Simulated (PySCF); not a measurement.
## C2H4F2O2Si: core-level calculation

- system: C2H4F2O2Si
- method: delta-SCF UKS SCAN, def2-TZVP on the ionised atom, pcseg-1 elsewhere, spin-free X2C (PySCF 2.14.0)

Figures and captions count atoms from 1; the log counts them from 0 in places.

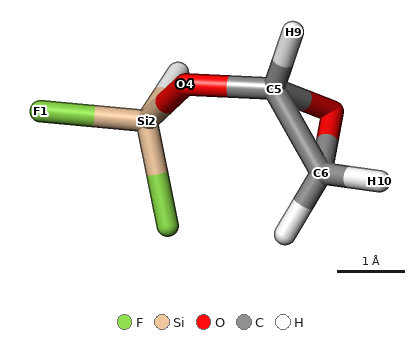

The input geometry (stick view, seen at a tilt; atoms are numbered from 1 in the order of the input).

### Input
```
{"job": {"kind": "xps", "basis": "def2-TZVP"}, "charge": 0, "multiplicity": 1}
F      2.766779     1.386947    -0.158844
Si     1.669193     0.252307    -0.435712
F      1.135322     0.470551    -1.939835
O      0.453196     0.567872     0.634867
C     -0.737518    -0.114403     0.648363
C     -1.615599    -0.144844    -0.518571
O     -0.797885    -1.257951    -0.144997
H      2.291036    -1.070188    -0.307934
H     -1.136196    -0.205508     1.666381
H     -2.694983    -0.299823    -0.404664
H     -1.293728     0.382270    -1.423720
```

The first line tells a small driver script what to run in PySCF; the rest is the geometry in Å.

Hardware: 1 CPU thread, shared host.

Command:
```bash
OMP_NUM_THREADS=1 python <driver script> task.json out
```

### What the program printed
```
ground state, core basis on atom 0 (F), 139 functions
  cycle   1  E = -718.87216606  |g| = 1.00e+00
  cycle   2  E = -718.51741029  |g| = 1.77e+00
  cycle   3  E = -719.03698207  |g| = 1.11e-01
  cycle   4  E = -719.03835589  |g| = 7.84e-02
  cycle   5  E = -719.03943668  |g| = 1.80e-02
  cycle   6  E = -719.03949580  |g| = 7.54e-03
  cycle   7  E = -719.03950667  |g| = 2.21e-03
  cycle   8  E = -719.03950967  |g| = 8.21e-04
  cycle   9  E = -719.03950618  |g| = 1.83e-04
  E(ground) = -719.07732263 Eh
hole in F 1s of atom 0
  cycle   1  E = -692.67675674  |g| = 2.46e+00
[... 109 cycles left out ...]
  cycle   1  E = -698.38600447  |g| = 2.14e+00
  cycle   2  E = -697.60662323  |g| = 2.17e+00
  cycle   3  E = -698.99287221  |g| = 7.32e-01
  cycle   4  E = -699.12255241  |g| = 4.03e-01
  cycle   5  E = -699.17861972  |g| = 1.17e-01
  cycle   6  E = -699.18337432  |g| = 3.12e-02
  cycle   7  E = -699.18374458  |g| = 8.13e-03
  cycle   8  E = -699.18376224  |g| = 4.43e-03
  cycle   9  E = -699.18377051  |g| = 9.63e-04
  cycle  10  E = -699.18377079  |g| = 4.53e-04
  E(ion) = -699.21671204 Eh   <S^2> = 0.7648   hole on atom = 1.000   binding energy = 539.934 eV
```

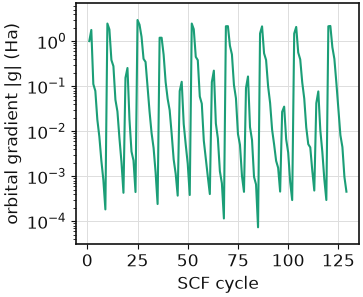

Convergence of the self-consistent field: orbital gradient |g| against the SCF cycle. All cycles printed in the log are drawn one after another.

### Results in brief

```tsv
quantity	value
outcome	converged
wall time	2 min
peak memory	0.62 GiB
```

Hardware used: one thread of Intel Xeon at 2.5 GHz. The machine was shared with other jobs.
